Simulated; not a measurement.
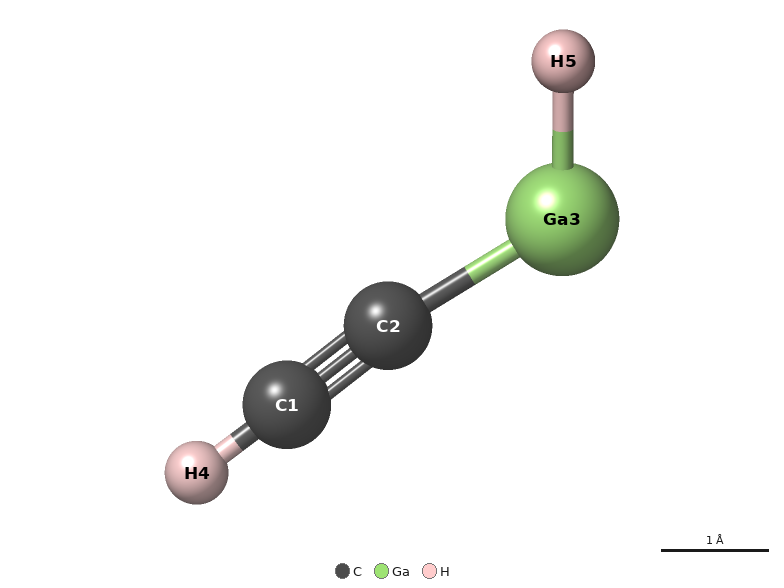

Numbered structure. State: neutral, doublet. The computed structure is the end point of a PBE0-D4/def2-TZVP optimisation. No frequency run is at hand to confirm it as a minimum.

List the bonds and their lengths.

| bond | length (Å) |
| --- | --- |
| C1–C2 | 1.212 |
| C1–H4 | 1.067 |
| C2–Ga3 | 1.925 |
| Ga3–H5 | 1.586 |

Time and hardware: a run of the PBE0-D4/def2-TZVP relaxation behind this (5 atoms in its input) took 27 s on 2 threads of Arm Neoverse V1. The host was shared, so the time is rough. The program was a development build.
